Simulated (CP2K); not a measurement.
# SnH2O2 (SMILES [OH][Sn][OH]): PBE0/TZV2P-MOLOPT-PBE0-GTH (core potential)

Aim: the vertical ionisation energy of SnH2O2 at PBE0/TZV2P-MOLOPT-PBE0-GTH (core potential), from 2 runs. 

The results are computed with CP2K 2026.2.

5 further runs of the same task are left out: 3 that didn't finish, 2 set aside as unsound or not needed.

## 1. Starting point

SnH2O2 has 5 atoms, charge 0, and is taken as a singlet. As SMILES, `[OH][Sn][OH]`. The shape is that of a PBE0-D4/def2-TZVP optimisation. This is one conformer, not always the lowest.

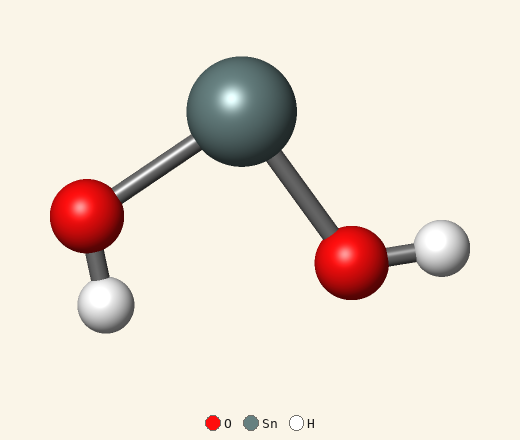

The structure, seen from a chosen angle (oxygen red, tin teal, hydrogen white).

## 2. The energy at PBE0/TZV2P-MOLOPT-PBE0-GTH (core potential)

The input, job.inp:

```
&FORCE_EVAL
    METHOD QUICKSTEP
    &DFT
        BASIS_SET_FILE_NAME BASIS_MOLOPT_UZH
        BASIS_SET_FILE_NAME BASIS_ADMM_UZH
        POTENTIAL_FILE_NAME POTENTIAL_UZH
        &QS
            METHOD GPW
            EPS_DEFAULT 1.0E-10
        &END
        &MGRID
            CUTOFF 400
            REL_CUTOFF 50
            NGRIDS 4
        &END
        &POISSON
            PERIODIC NONE
            POISSON_SOLVER MULTIPOLE
        &END
        &SCF
            SCF_GUESS ATOMIC
            EPS_SCF 1.0E-06
            MAX_SCF 150
            ADDED_MOS 5
            &DIAGONALIZATION
                ALGORITHM STANDARD
            &END
            &MIXING
                METHOD DIRECT_P_MIXING
                ALPHA 0.4
            &END
        &END
        &XC
            &XC_FUNCTIONAL
                &PBE
                    SCALE_X 0.75
                    SCALE_C 1.0
                &END
            &END
            &HF
                FRACTION 0.25
                &SCREENING
                    EPS_SCHWARZ 1.0E-09
                &END
                &MEMORY
                    MAX_MEMORY 1050
                &END
            &END
        &END
        &AUXILIARY_DENSITY_MATRIX_METHOD
            ADMM_TYPE ADMMS
            EXCH_CORRECTION_FUNC PBEX
        &END
        &PRINT
            &MOMENTS
                PERIODIC F
                REFERENCE COM
                MAX_MOMENT 1
            &END
            &MO ON
                ENERGIES T
                OCCUPATION_NUMBERS T
                NDIGITS 6
                &EACH
                    QS_SCF 0
                &END
                ADD_LAST NUMERIC
            &END
            &HIRSHFELD OFF
            &END
        &END
    &END
    &SUBSYS
        &CELL
            ABC 10.5 8.6 8.6
            PERIODIC NONE
        &END
        &COORD
            O      4.435400     4.602200     3.701450
            Sn     5.266000     3.480500     5.116150
            O      6.981500     4.427300     4.951350
            H      3.518500     4.418800     3.483850
            H      6.946900     5.119500     4.281950
        &END
        &KIND O
            BASIS_SET ORB TZV2P-MOLOPT-PBE0-GTH-q6
            BASIS_SET AUX_FIT admm-tzp-q6
            POTENTIAL GTH-PBE0-q6
        &END
        &KIND Sn
            BASIS_SET ORB TZV2P-MOLOPT-PBE0-GTH-q4
            BASIS_SET AUX_FIT admm-tzp-q4
            POTENTIAL GTH-PBE0-q4
        &END
        &KIND H
            BASIS_SET ORB TZV2P-MOLOPT-PBE0-GTH-q1
            BASIS_SET AUX_FIT admm-tzp-q1
            POTENTIAL GTH-PBE0-q1
        &END
    &END
&END

&GLOBAL
    PROJECT_NAME job
    RUN_TYPE ENERGY
    PRINT_LEVEL MEDIUM
&END
```

Launch:

```bash
$ OMP_NUM_THREADS=1 cp2k.psmp -i job.inp > job.out 2>&1
```

Output (excerpt; [...] marks lines left out):

```text
CP2K| version string:                                       CP2K version 2026.2
[...]
 GLOBAL| Method name                                                        CP2K
[...]
 GLOBAL| Run type                                                         ENERGY
[...]
 DFT| Spin restricted Kohn-Sham (RKS) calculation                            RKS
 DFT| Multiplicity                                                             1
[...]
 DFT| Charge                                                                   0
[...]
 FUNCTIONAL| PBE:
 QS| Method:                                                                 GPW
[...]
 QS| Density cutoff [a.u.]:                                                200.0
[...]
 QS| Relative density cutoff [a.u.]:                                        25.0
[...]
                             - Atoms:                                          5
[...]
                             - Spherical basis functions:                    115
[...]
 Number of electrons:                                                         18
[...]
     1 P_Mix/Diag. 0.40E+00    2.5     3.31734291       -34.2144773738 -3.42E+01
[...]
    16 DIIS/Diag.  0.73E-06    1.9     0.00000069       -36.7023068105 -2.35E-12
  *** SCF run converged in    16 steps ***
[...]
  Overlap energy of the core charge distribution:               0.00000019688604
  Self energy of the core charge distribution:                -92.63191380348908
  Core Hamiltonian energy:                                     26.13519825405138
  Hartree energy:                                              38.49228382097728
  Exchange-correlation energy:                                 -6.69998240587589
  Hartree-Fock Exchange energy:                                -1.99789287307869
  Total energy:                                               -36.70230681052897
[...]
                     Mulliken Population Analysis
 #  Atom  Element  Kind  Atomic population                           Net charge
       1     O        1          6.590922                             -0.590922
       2     Sn       2          3.078035                              0.921965
       3     O        1          6.588403                             -0.588403
       4     H        3          0.879745                              0.120255
       5     H        3          0.862896                              0.137104
 # Total charge                             18.000000                 -0.000000
[...]
  Dipole moment [Debye]
    X= -0.2321322E+01 Y= -0.1323789E+01 Z=  0.2664932E+00  Total=      2.6855119
 ENERGY| Total FORCE_EVAL ( QS ) energy [hartree]            -36.702306810528967
[...]
```

Wall time 32 s (1 thread of Arm Neoverse V1, shared host); peak memory 0.76 GiB.

## 3. The doublet cation at the same level

The input, mol.inp:

```
&GLOBAL
  PROJECT mol
  RUN_TYPE ENERGY
  PRINT_LEVEL MEDIUM
&END

&FORCE_EVAL
  METHOD Quickstep
  &DFT
    BASIS_SET_FILE_NAME BASIS_MOLOPT_UZH
    BASIS_SET_FILE_NAME BASIS_ADMM_UZH
    POTENTIAL_FILE_NAME POTENTIAL_UZH
    CHARGE 1
    MULTIPLICITY 2
    UKS T
    &QS
      METHOD GPW
      EPS_DEFAULT 1.0E-10
    &END
    &MGRID
      CUTOFF 400
      REL_CUTOFF 50
      NGRIDS 4
    &END
    &POISSON
      PERIODIC NONE
      POISSON_SOLVER MULTIPOLE
    &END
    &SCF
      SCF_GUESS ATOMIC
      EPS_SCF 1.0E-06
      MAX_SCF 30
      &OT
        MINIMIZER DIIS
        PRECONDITIONER FULL_ALL
      &END
      &OUTER_SCF
        EPS_SCF 1.0E-06
        MAX_SCF 8
      &END
    &END
    &XC
      &XC_FUNCTIONAL
        &PBE
          SCALE_X 0.75
          SCALE_C 1.0
        &END
      &END
      &HF
        FRACTION 0.25
        &SCREENING
          EPS_SCHWARZ 1.0E-09
        &END
        &MEMORY
          MAX_MEMORY 1050
        &END
      &END
    &END
    &AUXILIARY_DENSITY_MATRIX_METHOD
      ADMM_TYPE ADMMS
      EXCH_CORRECTION_FUNC PBEX
    &END
    &PRINT
      &MOMENTS
        PERIODIC F
        REFERENCE COM
        MAX_MOMENT 1
      &END
      &MO_CUBES
        NLUMO 1
        NHOMO -1
        WRITE_CUBE F
      &END
      &HIRSHFELD OFF
      &END
    &END
  &END
  &SUBSYS
    &CELL
      ABC 10.5 8.6 8.6
      PERIODIC NONE
    &END
    &COORD
      UNIT bohr
      O     -1.8600574     0.3359933    -1.1599139
      Sn    -0.2904509    -1.7837125     1.5134817
      O      2.9513743     0.0054802     1.2020548
      H     -3.5927473    -0.0105825    -1.5711183
      H      2.8859897     1.3135486    -0.0629279
    &END
    &TOPOLOGY
      &CENTER_COORDINATES
      &END
    &END
    &KIND O
      BASIS_SET ORB TZV2P-MOLOPT-PBE0-GTH-q6
      BASIS_SET AUX_FIT admm-tzp-q6
      POTENTIAL GTH-PBE0-q6
    &END
    &KIND Sn
      BASIS_SET ORB TZV2P-MOLOPT-PBE0-GTH-q4
      BASIS_SET AUX_FIT admm-tzp-q4
      POTENTIAL GTH-PBE0-q4
    &END
    &KIND H
      BASIS_SET ORB TZV2P-MOLOPT-PBE0-GTH-q1
      BASIS_SET AUX_FIT admm-tzp-q1
      POTENTIAL GTH-PBE0-q1
    &END
  &END
&END
```

Launch:

```bash
$ OMP_NUM_THREADS=1 cp2k.psmp -i mol.inp > mol.out 2>&1
```

Output (excerpt; [...] marks lines left out):

```text
CP2K| version string:                                       CP2K version 2026.2
[...]
 GLOBAL| Method name                                                        CP2K
[...]
 GLOBAL| Run type                                                         ENERGY
[...]
 DFT| Spin unrestricted (spin-polarized) Kohn-Sham calculation               UKS
 DFT| Multiplicity                                                             2
[...]
 DFT| Charge                                                                   1
[...]
 FUNCTIONAL| PBE:
 QS| Method:                                                                 GPW
[...]
 QS| Density cutoff [a.u.]:                                                200.0
[...]
 QS| Relative density cutoff [a.u.]:                                        25.0
[...]
                             - Atoms:                                          5
[...]
                             - Spherical basis functions:                    115
[...]
 Number of electrons:                                                          9
[...]
     1 OT DIIS     0.15E+00    5.5     0.12845072       -33.4746835522 -3.35E+01
[...]
    14 OT DIIS     0.15E+00    4.8     0.00000075       -36.3458541781 -6.33E-09
  *** SCF run converged in    14 steps ***
[...]
  Overlap energy of the core charge distribution:               0.00000019688601
  Self energy of the core charge distribution:                -92.63191380348908
  Core Hamiltonian energy:                                     25.80511238293121
  Hartree energy:                                              38.87816324549195
  Exchange-correlation energy:                                 -6.47213908856480
  Hartree-Fock Exchange energy:                                -1.92507711136841
  Total energy:                                               -36.34585417811313
[...]
  Dipole moment [Debye]
    X= -0.2722470E+01 Y= -0.1269239E+01 Z=  0.3612652E-01  Total=      3.0040169
[...]
 WARNING : did not converge in ot_eigensolver
 number of iterations          299  exceeded maximum
 current gradient / target gradient   4.8179883122952839E-005  /    1.0000000000000001E-005
[...]
 WARNING : did not converge in ot_eigensolver
 number of iterations          299  exceeded maximum
 current gradient / target gradient   6.5193364775794772E-005  /    1.0000000000000001E-005
[...]
 HOMO - LUMO gap [eV] :    2.925120
 ENERGY| Total FORCE_EVAL ( QS ) energy [hartree]            -36.345854178113129
[...]
```

Wall time 3.6 min (1 thread of Arm Neoverse V1, shared host); peak memory 1 GiB.

## 4. Outcome

Level: PBE0/TZV2P-MOLOPT-PBE0-GTH (core potential).

| quantity | value |
| --- | --- |
| singlet SnH2O2: total energy | -36.70231 Eh |
| singlet SnH2O2: dipole moment | 2.69 D |
| singlet SnH2O2: HOMO energy | -7.48 eV |
| singlet SnH2O2: LUMO energy | -1.94 eV |
| singlet SnH2O2: HOMO–LUMO gap | 5.55 eV |
| doublet cation: total energy | -36.34585 Eh |
| doublet cation: HOMO energy (highest over α and β) | -14.78 eV |
| doublet cation: LUMO energy (lowest over α and β) | -11.86 eV |
| doublet cation: ⟨S²⟩ | 0.765 |
| vertical ionisation energy (to the doublet cation) | 9.700 eV |

In words: Removing an electron at fixed nuclei costs 9.70 eV (936 kJ/mol). −ε(HOMO) before ionisation, 7.48 eV, is 2.21 eV below this ionisation energy.
